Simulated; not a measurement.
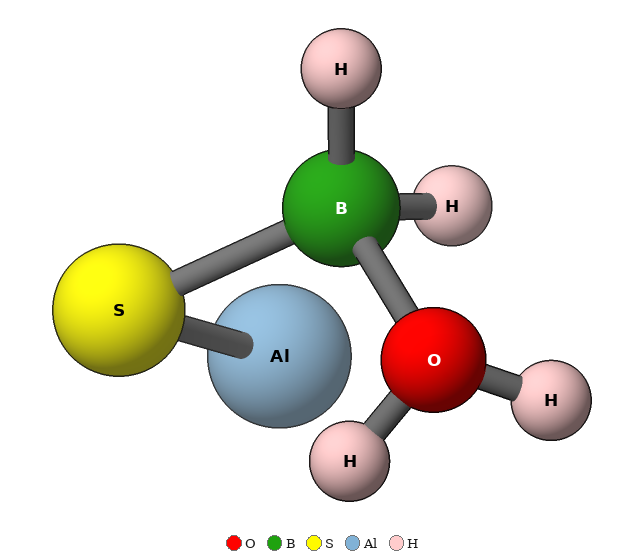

The geometry was computed by an optimisation with PBE0-D4/def2-TZVP. No frequency run is at hand to confirm it as a minimum. Method: RKS PBE0-D4/def2-TZVPP.

Computed properties:

The species is AlBH₄OS.
- HOMO energy (Kohn–Sham orbital): −5.92 eV
- LUMO energy (Kohn–Sham orbital): −1.30 eV
- HOMO–LUMO gap: 4.62 eV
- dispersion correction: −16.9 kJ/mol

Cost: the PBE0-D4/def2-TZVPP run behind this (8 atoms in its input) took 2.1 s (wall time) on 2 threads of Intel Xeon 6975P-C. The host was shared, so the time is rough. The program was a development build.
